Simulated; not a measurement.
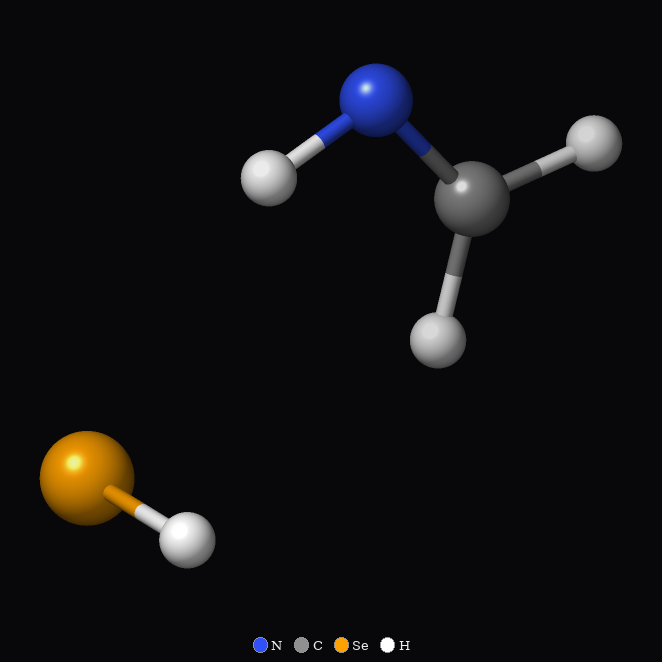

Charge −1, singlet. The computed structure is the end point of a PBE0-D4/def2-TZVPD optimisation. No frequency run is at hand to confirm it as a minimum. Properties computed with RKS r2SCAN-D4/def2-TZVPPD.

What does the calculation give?

The species is CH4NSe(-).
- dispersion correction: −2.7 kJ/mol

The r2SCAN-D4/def2-TZVPPD run behind this (7 atoms in its input) took 4.9 s of wall time on 2 threads of Arm Neoverse V1. The host was shared, and the program was a development build.
